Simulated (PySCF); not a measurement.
Coordinates of C₄H₁₀OSi, SMILES C1C[SiH2]CCO1 (Å):

```xyz
16

C      0.9548     0.9896    -0.6668
C      1.5927    -0.0620     0.2507
Si     0.1877    -1.0023     1.1100
C     -1.2683    -0.7700    -0.0727
C     -1.3936     0.7158    -0.4446
O     -0.2533     1.4852    -0.1344
H      0.7816     0.5687    -1.6772
H      1.6178     1.8595    -0.7935
H      2.2303     0.4213     1.0082
H      2.2380    -0.7495    -0.3199
H     -0.1040    -0.4450     2.4656
H      0.5062    -2.4568     1.2665
H     -2.2116    -1.1570     0.3421
H     -1.0456    -1.3883    -0.9595
H     -1.6360     0.8272    -1.5210
H     -2.2120     1.1815     0.1237
```

Simulated rotational absorption lines between 6 and 18 GHz at 2 K: rigid rotor with the equilibrium constants and dipole of one optimised conformer (PBE0-D3(BJ)/def2-SVP, PySCF), commonest isotopes; no centrifugal distortion, hyperfine structure, internal rotation or nuclear-spin weights; lines within 1 MHz of each other are summed.

**What are the rotational constants, and what kind of rotor is it?**

Rotational constants A, B, C = 3.787, 3.139, 1.999 GHz; Ray's κ = 0.28, an asymmetric top on the oblate side.

**Which dipole components drive the lines?**

|μa|, |μb|, |μc| = 0.03, 0.10, 1.36 D; c-type lines carry 99 % of the intensity in this range.

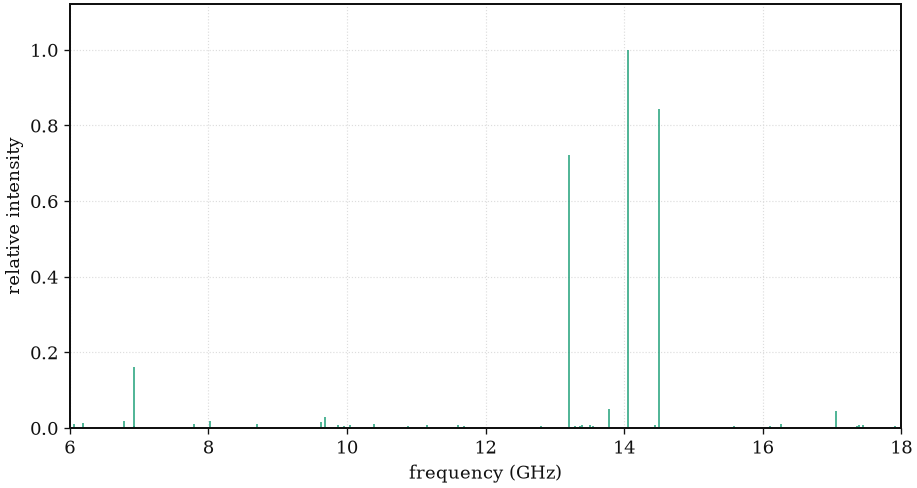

Note: coarse grid, loose stop and no frequency check, small forces are noise and the end may be a saddle.

Run time: the PBE0-D3(BJ)/def2-SVP geometry optimisation behind this (16 atoms in its input) needed 58 s of wall time on one thread of Intel Xeon 6975P-C, with a peak memory of 0.6 GiB. The host was shared with other jobs, which can slow a run.
